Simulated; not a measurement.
CH$_{7}$ClOSi: geometry relaxation (part 4 of 5)

CH$_{7}$ClOSi; RKS PBE0-D4/def2-TZVP. The geometry is a transition state displaced along its imaginary mode. The reaction was set up to form Si1–Cl7 and O2–H6 and to break Si1–O2 and H6–Cl7 (atoms counted from 1 in the order of the input); sticks are drawn by distance alone.

Geometry of the input (Å):
```
Si -0.3105  0.3043  -0.4600
O  1.1893  0.6074  0.3585
H  -0.1725  -0.3817  -1.7798
H  -1.2860  1.3960  -0.2677
C  -0.8599  -1.0800  0.6968
H  1.6369  1.2791  -0.3041
Cl 1.0353  2.1321  -1.7503
H  1.7298  -0.1180  0.7341
H  -0.9159  -0.7628  1.7413
H  -0.1922  -1.9475  0.6302
H  -1.8541  -1.4286  0.4010
```

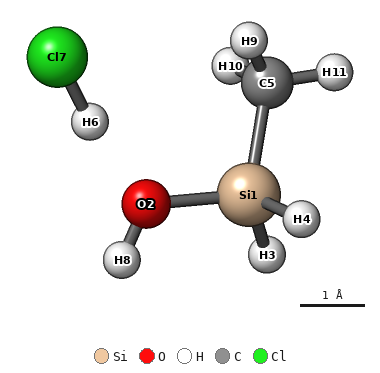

Figure 1. The geometry at step 74 of the log (ball-and-stick view, seen at a tilt; atoms are numbered from 1 in the order of the input).

## Trajectory as extended XYZ, continued
```
11
Properties=species:S:1:pos:R:3:forces:R:3 step=57 energy=-23591.28408
Si   -0.4723   -0.4117   -0.8078   -0.0007   0.0040  -0.0041
O     1.0196    0.3050   -1.0471   -0.0059  -0.0128  -0.0004
H    -0.4757   -1.7131   -1.5319    0.0011   0.0052   0.0030
H    -1.4624    0.5086   -1.4169    0.0062  -0.0047   0.0037
C    -0.8123   -0.6514    1.0004    0.0017   0.0008   0.0044
H     1.4476    1.6957    0.0113    0.0035   0.0089   0.0094
Cl    1.6572    2.6418    0.8856   -0.0027  -0.0091  -0.0085
H     1.7615   -0.2754   -1.2244   -0.0003   0.0072  -0.0008
H    -0.7494    0.3018    1.5314   -0.0005  -0.0065  -0.0035
H    -0.0967   -1.3422    1.4531   -0.0052   0.0056  -0.0038
H    -1.8168   -1.0588    1.1463    0.0030   0.0013   0.0006
11
Properties=species:S:1:pos:R:3:forces:R:3 step=59 energy=-23591.28418
Si   -0.4736   -0.4165   -0.8098    0.0002   0.0063  -0.0056
O     1.0118    0.3135   -1.0508    0.0131  -0.0303  -0.0034
H    -0.4589   -1.7248   -1.5216    0.0009   0.0073   0.0039
H    -1.4755    0.4841   -1.4300    0.0075  -0.0073   0.0048
C    -0.8134   -0.6405    1.0002    0.0047   0.0005   0.0070
H     1.4534    1.6824    0.0290    0.0024   0.0134   0.0124
Cl    1.6693    2.6164    0.9149   -0.0024  -0.0132  -0.0122
H     1.7519   -0.2579   -1.2634   -0.0207   0.0224   0.0038
H    -0.7604    0.3189    1.5214   -0.0014  -0.0098  -0.0051
H    -0.0907   -1.3189    1.4606   -0.0085   0.0083  -0.0059
H    -1.8138   -1.0566    1.1496    0.0043   0.0024   0.0001
11
Properties=species:S:1:pos:R:3:forces:R:3 step=60 energy=-23591.28423
Si   -0.4745   -0.4219   -0.8112    0.0015   0.0081  -0.0102
O     1.0041    0.3222   -1.0527    0.0812  -0.0860  -0.0253
H    -0.4400   -1.7367   -1.5106   -0.0004   0.0107   0.0060
H    -1.4882    0.4580   -1.4430    0.0087  -0.0114   0.0062
C    -0.8155   -0.6298    1.0003    0.0096   0.0005   0.0101
H     1.4581    1.6704    0.0470    0.0069   0.0174   0.0178
Cl    1.6859    2.5908    0.9445   -0.0049  -0.0188  -0.0185
H     1.7413   -0.2385   -1.3071   -0.0935   0.0782   0.0301
H    -0.7737    0.3358    1.5113   -0.0022  -0.0147  -0.0073
H    -0.0858   -1.2950    1.4692   -0.0129   0.0121  -0.0086
H    -1.8117   -1.0550    1.1524    0.0059   0.0039  -0.0002
11
Properties=species:S:1:pos:R:3:forces:R:3 step=61 energy=-23591.28434
Si   -0.4744   -0.4222   -0.8108    0.0008   0.0089  -0.0071
O     1.0039    0.3226   -1.0512    0.0583  -0.0667  -0.0164
H    -0.4393   -1.7369   -1.5100    0.0013   0.0074   0.0040
H    -1.4882    0.4567   -1.4431    0.0048  -0.0082   0.0044
C    -0.8163   -0.6303    1.0005    0.0075   0.0014   0.0068
H     1.4618    1.6702    0.0476    0.0021   0.0152   0.0148
Cl    1.6873    2.5923    0.9436   -0.0025  -0.0158  -0.0149
H     1.7401   -0.2364   -1.3097   -0.0661   0.0566   0.0202
H    -0.7755    0.3352    1.5114   -0.0015  -0.0103  -0.0051
H    -0.0868   -1.2951    1.4698   -0.0088   0.0086  -0.0063
H    -1.8124   -1.0559    1.1520    0.0041   0.0028  -0.0005
11
Properties=species:S:1:pos:R:3:forces:R:3 step=63 energy=-23591.28470
Si   -0.4734   -0.4254   -0.8090    0.0071   0.0031  -0.0064
O     1.0047    0.3207   -1.0423    0.0127  -0.0176  -0.0006
H    -0.4316   -1.7410   -1.5051    0.0025  -0.0014   0.0019
H    -1.4899    0.4454   -1.4477   -0.0020  -0.0005   0.0014
C    -0.8194   -0.6276    1.0017    0.0020   0.0008  -0.0052
H     1.4672    1.6674    0.0574    0.0035   0.0010   0.0038
Cl    1.6950    2.5896    0.9516   -0.0010  -0.0035  -0.0035
H     1.7336   -0.2249   -1.3416   -0.0215   0.0167   0.0045
H    -0.7819    0.3394    1.5093   -0.0010  -0.0004   0.0005
H    -0.0893   -1.2888    1.4740   -0.0010   0.0010   0.0010
H    -1.8149   -1.0547    1.1518   -0.0012   0.0008   0.0025
11
Properties=species:S:1:pos:R:3:forces:R:3 step=64 energy=-23591.28510
Si   -0.4726   -0.4307   -0.8075    0.0071  -0.0031   0.0033
O     1.0042    0.3195   -1.0295    0.1132  -0.0658  -0.0440
H    -0.4170   -1.7497   -1.4963   -0.0018  -0.0016  -0.0025
H    -1.4950    0.4275   -1.4542   -0.0025  -0.0027  -0.0066
C    -0.8242   -0.6227    1.0027    0.0003  -0.0009  -0.0093
H     1.4805    1.6587    0.0748   -0.0028  -0.0086  -0.0076
Cl    1.7041    2.5852    0.9645    0.0038   0.0056   0.0078
H     1.7228   -0.2048   -1.3915   -0.1147   0.0752   0.0463
H    -0.7909    0.3472    1.5047   -0.0011   0.0049   0.0022
H    -0.0930   -1.2786    1.4801    0.0020  -0.0028   0.0060
H    -1.8189   -1.0514    1.1522   -0.0033  -0.0003   0.0042
11
Properties=species:S:1:pos:R:3:forces:R:3 step=65 energy=-23591.28393 accepted=F
Si   -0.4704   -0.4395   -0.8032   -0.0047  -0.0146  -0.0028
O     1.0024    0.3206   -1.0099    0.4152  -0.2550  -0.2317
H    -0.3946   -1.7613   -1.4833    0.0009  -0.0152  -0.0030
H    -1.5009    0.3954   -1.4673   -0.0162   0.0073  -0.0092
C    -0.8336   -0.6177    1.0054   -0.0042   0.0059  -0.0249
H     1.4979    1.6537    0.0958   -0.0041  -0.0320  -0.0254
Cl    1.7349    2.5771    0.9831    0.0071   0.0259   0.0266
H     1.7029   -0.1695   -1.4638   -0.4006   0.2756   0.2420
H    -0.8117    0.3564    1.4988    0.0010   0.0200   0.0102
H    -0.1008   -1.2632    1.4931    0.0157  -0.0137   0.0150
H    -1.8261   -1.0519    1.1514   -0.0102  -0.0042   0.0034
11
Properties=species:S:1:pos:R:3:forces:R:3 step=67 energy=-23591.28667
Si   -0.4710   -0.4402   -0.8045    0.0014  -0.0035   0.0087
O     1.0021    0.3204   -1.0106    0.1030  -0.0557  -0.0397
H    -0.3933   -1.7632   -1.4827   -0.0019  -0.0056  -0.0051
H    -1.5025    0.3956   -1.4667   -0.0076  -0.0012  -0.0129
C    -0.8335   -0.6175    1.0045    0.0010   0.0042  -0.0165
H     1.5010    1.6518    0.0955   -0.0049  -0.0135  -0.0089
Cl    1.7362    2.5772    0.9826    0.0044   0.0074   0.0098
H     1.6983   -0.1659   -1.4579   -0.0950   0.0670   0.0438
H    -0.8119    0.3574    1.4973   -0.0012   0.0057   0.0043
H    -0.0997   -1.2625    1.4922    0.0051  -0.0049   0.0103
H    -1.8257   -1.0528    1.1505   -0.0042   0.0000   0.0062
11
Properties=species:S:1:pos:R:3:forces:R:3 step=68 energy=-23591.28803
Si   -0.4680   -0.4463   -0.8011   -0.0062  -0.0092  -0.0165
O     1.0073    0.3136   -0.9929    0.1867  -0.1224  -0.1093
H    -0.3835   -1.7709   -1.4767    0.0026  -0.0036   0.0068
H    -1.5009    0.3779   -1.4784   -0.0014  -0.0015   0.0016
C    -0.8378   -0.6134    1.0070    0.0068   0.0081  -0.0096
H     1.5103    1.6436    0.1105    0.0010  -0.0067  -0.0023
Cl    1.7446    2.5731    0.9938    0.0015   0.0002   0.0032
H     1.6815   -0.1389   -1.5092   -0.1848   0.1322   0.1197
H    -0.8189    0.3648    1.4941   -0.0023  -0.0048  -0.0005
H    -0.1042   -1.2545    1.5008   -0.0048   0.0043   0.0019
H    -1.8302   -1.0488    1.1521    0.0007   0.0033   0.0049
11
Properties=species:S:1:pos:R:3:forces:R:3 step=69 energy=-23591.28766 accepted=F
Si   -0.4632   -0.4584   -0.7985   -0.0160   0.0093   0.0067
O     1.0102    0.3094   -0.9738    0.4533  -0.3079  -0.3852
H    -0.3613   -1.7895   -1.4595   -0.0059   0.0101  -0.0009
H    -1.4985    0.3532   -1.4889   -0.0069  -0.0224  -0.0131
C    -0.8455   -0.6075    1.0085    0.0215   0.0113  -0.0002
H     1.5272    1.6304    0.1302   -0.0010  -0.0011   0.0020
Cl    1.7628    2.5611    1.0120    0.0026  -0.0034   0.0005
H     1.6524   -0.0901   -1.5822   -0.4405   0.3008   0.3994
H    -0.8317    0.3759    1.4856   -0.0014  -0.0065  -0.0042
H    -0.1140   -1.2418    1.5144   -0.0082   0.0074  -0.0025
H    -1.8383   -1.0425    1.1523    0.0025   0.0025  -0.0024
11
Properties=species:S:1:pos:R:3:forces:R:3 step=71 energy=-23591.29249
Si   -0.4644   -0.4592   -0.7995    0.0079   0.0079  -0.0045
O     1.0143    0.3002   -0.9673    0.0873  -0.0843  -0.0619
H    -0.3670   -1.7881   -1.4645   -0.0027  -0.0035   0.0054
H    -1.4971    0.3520   -1.4942   -0.0014  -0.0071  -0.0037
C    -0.8430   -0.6062    1.0077   -0.0005   0.0029  -0.0014
H     1.5225    1.6290    0.1323    0.0024  -0.0058  -0.0004
Cl    1.7581    2.5621    1.0113    0.0014   0.0007   0.0028
H     1.6482   -0.0859   -1.5762   -0.0911   0.0831   0.0640
H    -0.8236    0.3769    1.4846   -0.0020   0.0014  -0.0023
H    -0.1115   -1.2427    1.5102   -0.0019   0.0020   0.0017
H    -1.8364   -1.0379    1.1556    0.0006   0.0028   0.0003
11
Properties=species:S:1:pos:R:3:forces:R:3 step=72 energy=-23591.29637
Si   -0.4606   -0.4691   -0.7978    0.0077   0.0118   0.0085
O     1.0227    0.2852   -0.9477    0.1008  -0.1048  -0.1006
H    -0.3617   -1.8020   -1.4549   -0.0017   0.0009   0.0052
H    -1.4893    0.3368   -1.5058    0.0001  -0.0096  -0.0053
C    -0.8466   -0.6016    1.0086    0.0025   0.0076  -0.0034
H     1.5336    1.6163    0.1476   -0.0011  -0.0020   0.0030
Cl    1.7653    2.5554    1.0213    0.0024  -0.0019   0.0003
H     1.6222   -0.0404   -1.6244   -0.1045   0.0950   0.0957
H    -0.8301    0.3853    1.4776   -0.0029   0.0030  -0.0034
H    -0.1154   -1.2324    1.5186   -0.0023  -0.0011   0.0007
H    -1.8398   -1.0334    1.1570   -0.0009   0.0011  -0.0006
11
Properties=species:S:1:pos:R:3:forces:R:3 step=74 energy=-23591.30546
Si   -0.4429   -0.4928   -0.7887   -0.0068   0.0036   0.0029
O     1.0529    0.2413   -0.9147    0.1485  -0.1101  -0.2429
H    -0.3519   -1.8343   -1.4292   -0.0124   0.0008   0.0073
H    -1.4536    0.3127   -1.5237   -0.0098  -0.0084  -0.0173
C    -0.8551   -0.5946    1.0136    0.0361   0.0241  -0.0017
H     1.5516    1.5819    0.1741   -0.0058   0.0008   0.0016
Cl    1.7757    2.5402    1.0289    0.0035  -0.0020   0.0019
H     1.5524    0.0847   -1.7246   -0.1511   0.0958   0.2593
H    -0.8415    0.4003    1.4658   -0.0006  -0.0030  -0.0012
H    -0.1348   -1.2204    1.5447   -0.0069   0.0008   0.0010
H    -1.8526   -1.0189    1.1539    0.0052  -0.0025  -0.0109
11
Properties=species:S:1:pos:R:3:forces:R:3 step=75 energy=-23591.30589
Si   -0.4448   -0.5008   -0.7867    0.0702   0.0348   0.0414
O     1.0601    0.2178   -0.8791   -0.0599  -0.0258   0.0839
H    -0.3731   -1.8443   -1.4209    0.0163  -0.0295   0.0064
H    -1.4405    0.3030   -1.5470    0.0101   0.0127   0.0315
C    -0.8482   -0.5887    1.0165   -0.0737  -0.0291  -0.0461
H     1.5510    1.5507    0.1604   -0.0468  -0.0708  -0.0153
Cl    1.7827    2.5193    1.0001    0.0371   0.1026   0.0758
H     1.5369    0.1734   -1.7049    0.0835  -0.0062  -0.2069
H    -0.8473    0.4045    1.4700   -0.0004   0.0163  -0.0145
H    -0.1326   -1.2136    1.5555   -0.0021   0.0043  -0.0342
H    -1.8441   -1.0212    1.1362   -0.0343  -0.0093   0.0779
11
Properties=species:S:1:pos:R:3:forces:R:3 step=76 energy=-23591.30807
Si   -0.4362   -0.5303   -0.7964   -0.0287  -0.0399  -0.1174
O     1.0726    0.1627   -0.9232    0.1544   0.1387   0.0742
H    -0.3904   -1.8973   -1.3852   -0.0119   0.0004   0.0046
H    -1.4205    0.2724   -1.5733   -0.0044  -0.0018   0.0105
C    -0.8443   -0.5694    1.0066   -0.0212  -0.0152   0.0357
H     1.5550    1.5456    0.2312   -0.0537  -0.1825  -0.1262
Cl    1.7659    2.5041    1.0741    0.0329   0.1339   0.1110
H     1.4900    0.2547   -1.7817   -0.1051  -0.0614   0.0118
H    -0.8197    0.4345    1.4355    0.0042   0.0115   0.0036
H    -0.1287   -1.1919    1.5477    0.0124   0.0057   0.0174
H    -1.8435   -0.9850    1.1649    0.0211   0.0108  -0.0251
11
Properties=species:S:1:pos:R:3:forces:R:3 step=78 energy=-23591.31328
Si   -0.4303   -0.5253   -0.7940    0.0275   0.0138   0.0099
O     1.0758    0.1910   -0.9117   -0.0597  -0.0231   0.0053
H    -0.3634   -1.8916   -1.3812    0.0021   0.0036  -0.0023
H    -1.4210    0.2652   -1.5751    0.0090  -0.0026   0.0020
C    -0.8471   -0.5646    1.0087    0.0169   0.0185  -0.0043
H     1.5423    1.5038    0.2303    0.0113   0.0145  -0.0054
Cl    1.7896    2.4794    1.0601   -0.0068  -0.0173  -0.0004
H     1.4635    0.2677   -1.7853    0.0153   0.0088  -0.0047
H    -0.8472    0.4426    1.4327   -0.0007  -0.0135  -0.0115
H    -0.1233   -1.1686    1.5602   -0.0008   0.0030   0.0037
H    -1.8386   -0.9994    1.1554   -0.0141  -0.0058   0.0078
11
Properties=species:S:1:pos:R:3:forces:R:3 step=79 energy=-23591.31372
Si   -0.4353   -0.5309   -0.7982    0.0257   0.0332   0.0391
O     1.0574    0.2085   -0.9211   -0.0025  -0.0028  -0.0012
H    -0.3475   -1.8994   -1.3752    0.0004  -0.0135  -0.0050
H    -1.4348    0.2407   -1.5841   -0.0185   0.0002  -0.0117
C    -0.8500   -0.5587    1.0057   -0.0163  -0.0232  -0.0065
H     1.5516    1.5112    0.2314    0.0042  -0.0026   0.0027
Cl    1.8218    2.4544    1.0900   -0.0065  -0.0111  -0.0067
H     1.4550    0.2748   -1.7910    0.0006   0.0029  -0.0008
H    -0.8677    0.4521    1.4190    0.0029   0.0095  -0.0073
H    -0.1160   -1.1437    1.5643    0.0011   0.0036  -0.0027
H    -1.8344   -1.0089    1.1593    0.0089   0.0038   0.0001
11
Properties=species:S:1:pos:R:3:forces:R:3 step=80 energy=-23591.31410
Si   -0.4353   -0.5309   -0.7996   -0.0041  -0.0022   0.0260
O     1.0498    0.2211   -0.9303    0.0364   0.0074  -0.0584
H    -0.3357   -1.9031   -1.3664    0.0051  -0.0096  -0.0033
H    -1.4442    0.2220   -1.5922   -0.0112   0.0068  -0.0061
C    -0.8496   -0.5502    1.0044   -0.0140  -0.0179   0.0003
H     1.5583    1.4991    0.2331   -0.0024   0.0002   0.0099
Cl    1.8253    2.4229    1.1139   -0.0006  -0.0067  -0.0066
H     1.4463    0.2866   -1.8020   -0.0283  -0.0031   0.0543
H    -0.8798    0.4645    1.4071    0.0018   0.0049   0.0015
H    -0.1070   -1.1198    1.5680   -0.0053   0.0099  -0.0077
H    -1.8281   -1.0121    1.1641    0.0226   0.0104  -0.0099
11
Properties=species:S:1:pos:R:3:forces:R:3 step=82 energy=-23591.31462
Si   -0.4375   -0.5371   -0.8054   -0.0068  -0.0036  -0.0003
O     1.0276    0.2503   -0.9528    0.0185  -0.0007  -0.0403
H    -0.3021   -1.9183   -1.3456   -0.0015   0.0114   0.0074
H    -1.4672    0.1749   -1.6116    0.0074  -0.0077   0.0048
C    -0.8485   -0.5284    0.9992   -0.0014  -0.0097   0.0232
H     1.5621    1.4704    0.2510    0.0088   0.0226   0.0246
Cl    1.8552    2.3520    1.1678   -0.0056  -0.0219  -0.0232
H     1.4185    0.3194   -1.8263   -0.0190   0.0008   0.0375
H    -0.9115    0.4950    1.3780   -0.0010  -0.0267  -0.0072
H    -0.0855   -1.0588    1.5753   -0.0286   0.0197  -0.0222
H    -1.8111   -1.0192    1.1706    0.0292   0.0158  -0.0043
11
Properties=species:S:1:pos:R:3:forces:R:3 step=83 energy=-23591.31486
Si   -0.4383   -0.5402   -0.8067    0.0105   0.0071  -0.0024
O     1.0191    0.2618   -0.9584   -0.0086  -0.0113  -0.0218
H    -0.2894   -1.9247   -1.3342    0.0025   0.0085   0.0044
H    -1.4742    0.1534   -1.6210    0.0087  -0.0042   0.0064
C    -0.8511   -0.5223    0.9971    0.0051   0.0091   0.0183
H     1.5691    1.4626    0.2574    0.0065   0.0148   0.0170
Cl    1.8784    2.3295    1.1822   -0.0037  -0.0137  -0.0148
H     1.4040    0.3400   -1.8332   -0.0091   0.0008   0.0162
H    -0.9285    0.5026    1.3692    0.0000  -0.0256  -0.0108
H    -0.0822   -1.0380    1.5779   -0.0194   0.0109  -0.0159
H    -1.8067   -1.0244    1.1698    0.0073   0.0036   0.0034
11
Properties=species:S:1:pos:R:3:forces:R:3 step=84 energy=-23591.31508
Si   -0.4393   -0.5464   -0.8088    0.0144   0.0159  -0.0106
O     1.0014    0.2830   -0.9695   -0.0094  -0.0081  -0.0106
H    -0.2619   -1.9356   -1.3148   -0.0008   0.0094   0.0033
H    -1.4860    0.1159   -1.6355    0.0080  -0.0079   0.0058
C    -0.8570   -0.5115    0.9933    0.0084   0.0150   0.0177
H     1.5827    1.4485    0.2695    0.0094   0.0214   0.0226
Cl    1.9218    2.2894    1.2080   -0.0088  -0.0228  -0.0239
H     1.3765    0.3757   -1.8470   -0.0070  -0.0019   0.0115
H    -0.9603    0.5159    1.3518    0.0019  -0.0258  -0.0137
H    -0.0776   -1.0005    1.5827   -0.0144   0.0062  -0.0092
H    -1.8002   -1.0344    1.1703   -0.0018  -0.0015   0.0070
11
Properties=species:S:1:pos:R:3:forces:R:3 step=86 energy=-23591.31522
Si   -0.4395   -0.5511   -0.8109    0.0069   0.0069  -0.0123
O     0.9818    0.3087   -0.9822   -0.0186  -0.0081   0.0085
H    -0.2300   -1.9440   -1.2948   -0.0020   0.0149   0.0032
H    -1.4995    0.0748   -1.6496    0.0131  -0.0089   0.0074
C    -0.8627   -0.4991    0.9897    0.0028   0.0002   0.0142
H     1.5965    1.4324    0.2790    0.0111   0.0250   0.0291
Cl    1.9630    2.2388    1.2376   -0.0113  -0.0264  -0.0303
H     1.3486    0.4109   -1.8618    0.0001  -0.0020  -0.0045
H    -0.9941    0.5307    1.3305    0.0014  -0.0173  -0.0055
H    -0.0719   -0.9574    1.5886   -0.0143   0.0085  -0.0094
H    -1.7922   -1.0445    1.1740    0.0108   0.0073  -0.0002
11
Properties=species:S:1:pos:R:3:forces:R:3 step=87 energy=-23591.31529
Si   -0.4400   -0.5523   -0.8115    0.0146   0.0063  -0.0148
O     0.9741    0.3188   -0.9863   -0.0198  -0.0090   0.0046
H    -0.2186   -1.9454   -1.2888   -0.0012   0.0109   0.0053
H    -1.5038    0.0596   -1.6553    0.0084  -0.0047   0.0092
C    -0.8645   -0.4948    0.9888   -0.0004  -0.0016   0.0020
H     1.6003    1.4276    0.2823    0.0077   0.0141   0.0170
Cl    1.9780    2.2197    1.2475   -0.0071  -0.0148  -0.0176
H     1.3395    0.4214   -1.8665   -0.0017  -0.0026   0.0007
H    -1.0062    0.5353    1.3235    0.0001  -0.0068  -0.0013
H    -0.0700   -0.9416    1.5908   -0.0057   0.0038  -0.0054
H    -1.7886   -1.0481    1.1756    0.0052   0.0043   0.0003
11
Properties=species:S:1:pos:R:3:forces:R:3 step=88 energy=-23591.31534
Si   -0.4405   -0.5529   -0.8123    0.0160   0.0075   0.0000
O     0.9673    0.3276   -0.9895   -0.0180  -0.0097  -0.0022
H    -0.2091   -1.9461   -1.2830   -0.0002   0.0041  -0.0011
H    -1.5083    0.0483   -1.6579    0.0035  -0.0018   0.0013
C    -0.8664   -0.4917    0.9874   -0.0007   0.0011  -0.0034
H     1.6050    1.4244    0.2845    0.0002   0.0014   0.0026
Cl    1.9895    2.2052    1.2550    0.0000  -0.0012  -0.0015
H     1.3334    0.4279   -1.8697   -0.0013  -0.0018   0.0027
H    -1.0163    0.5384    1.3178   -0.0004  -0.0003   0.0015
H    -0.0686   -0.9295    1.5913    0.0003   0.0000   0.0000
H    -1.7860   -1.0513    1.1764    0.0006   0.0007   0.0002
```

Run time: the PBE0-D4/def2-TZVP run behind this (11 atoms in its input) needed 4.2 min on 4 threads of Arm Neoverse V1. Launch command: `dft run in.yaml --threads 4 --pin off --events-out ev --progress --plain --max-ram 9574MiB`. The host was shared, so the time is rough. The program was a development build.
